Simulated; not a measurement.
```xyz
9
charge 1, multiplicity 1
C     0.2204    0.1472   -0.6860
Si    0.7074    0.5190   -2.2969
C    -0.1186   -0.1211    0.4569
C    -0.5197   -0.4301    1.7902
H    -0.0105    1.5429   -3.0703
H     1.8443   -0.1862   -2.9070
H     0.1353   -1.1833    2.2342
H    -0.4988    0.4794    2.4008
H    -1.5506   -0.8020    1.7847
```

Work out the structure from the coordinates.

It has 9 atoms: 3 carbon, 5 hydrogen and 1 silicon (C3H5Si(+)). Coordination: 2 C linear; 1 Si trigonal planar; 1 C tetrahedral.

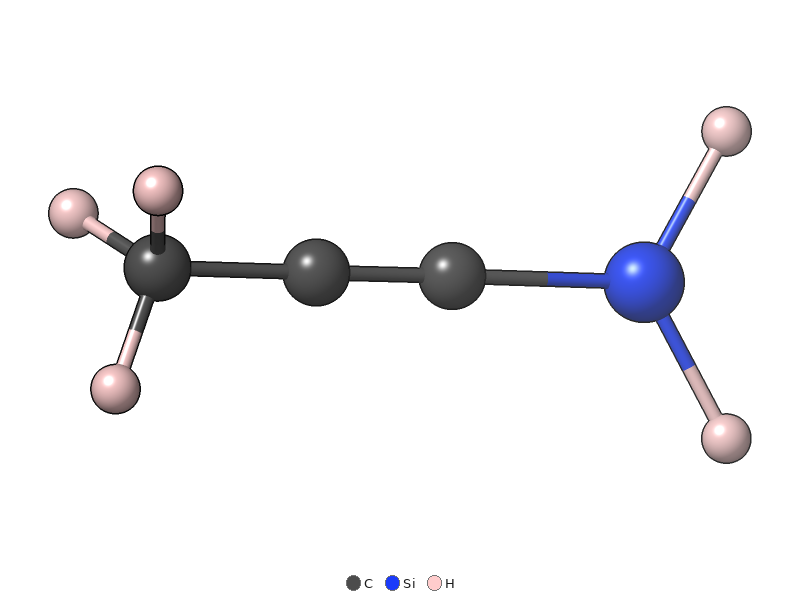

Source: calculation with the program.

Time and hardware: the PBE-D4/def2-TZVPP run behind this (9 atoms in its input) took 1.4 s on 2 threads of AMD EPYC 9R14. The host was shared with other jobs. The program was a development build.
